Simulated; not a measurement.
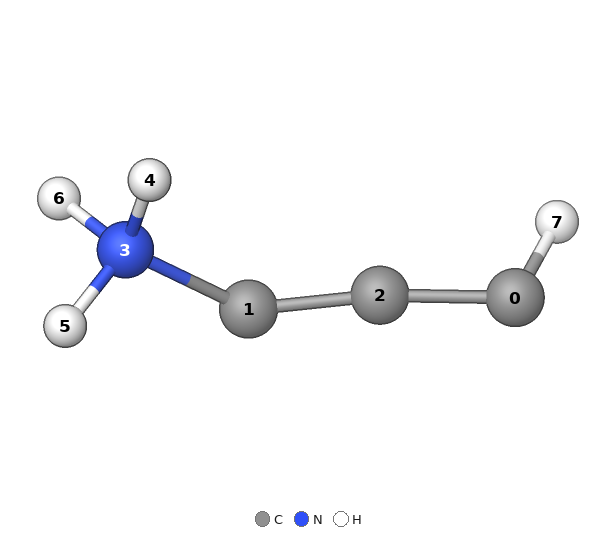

The picture shows the input geometry. Atoms are numbered from 0, in the order of the input.

The calculation was set up as follows.

```yaml
crystal:
  periodic: [false, false, false]
  atoms:
    - {symbol: C, position_ang: [0.485019, -2.342912, 0.574060]}
    - {symbol: C, position_ang: [-0.130018, 0.119596, 0.579266]}
    - {symbol: C, position_ang: [0.145018, -1.104485, 0.504410]}
    - {symbol: N, position_ang: [-0.063616, 1.303013, -0.302193]}
    - {symbol: H, position_ang: [0.331689, 1.122587, -1.225004]}
    - {symbol: H, position_ang: [0.493983, 2.053848, 0.104906]}
    - {symbol: H, position_ang: [-0.982484, 1.716430, -0.460841]}
    - {symbol: H, position_ang: [-0.315790, -2.968929, 0.273382]}
basis:
  gaussian: {orbitals: def2-SVPD}
total_charge: -1
hamiltonian: {xc: pbe, dispersion: d4}
relax: {f_tol: 0.03, max_steps: 250}
```

Command:

```sh
dft run in.yaml --threads 2 --pin off --events-out ev --progress --plain --max-ram 4352MiB
```

Result (its end):

```
938 factors; their error is unknown
mean field -4651.73383274 eV, -170.9480652946 hartree, gradient 2.6e-5 eV, S^2 0.000000; 2 other end points of the search recorded, 0 dependent functions left out
the calculation of the forces begins
reference -4651.73387329 eV, -170.9480667850 hartree; 15, 15 occupied and 97, 97 virtual orbitals, 938 factors
Total energy: -4651.87753189 eV, -170.9533461410 hartree
Atom 0 at     0.518252    -2.128940     0.337829 Å, force     0.005534    -0.024910    -0.002364 eV/Å
Atom 1 at    -0.207944     0.336126     1.023815 Å, force     0.005232    -0.004489     0.006393 eV/Å
Atom 2 at     0.070466    -0.928568     0.663755 Å, force    -0.009069     0.024801    -0.002570 eV/Å
Atom 3 at    -0.067328     1.198084    -0.246302 Å, force    -0.004701     0.002040     0.006290 eV/Å
Atom 4 at     0.322939     0.648421    -1.064455 Å, force     0.003419    -0.003815    -0.009846 eV/Å
Atom 5 at     0.560657     2.004610    -0.081324 Å, force    -0.002293     0.004447     0.003394 eV/Å
Atom 6 at    -0.969635     1.610900    -0.559435 Å, force     0.002003    -0.005070    -0.002675 eV/Å
Atom 7 at    -0.263607    -2.841486    -0.025897 Å, force    -0.000125     0.006995     0.001377 eV/Å
Dipole moment:    -0.308700     1.260205    -0.919873 e Å
```

The run behind this (8 atoms in its input) took 18 s of wall time on 2 threads of Arm Neoverse V1. The host was shared with other jobs. The program was a development build.
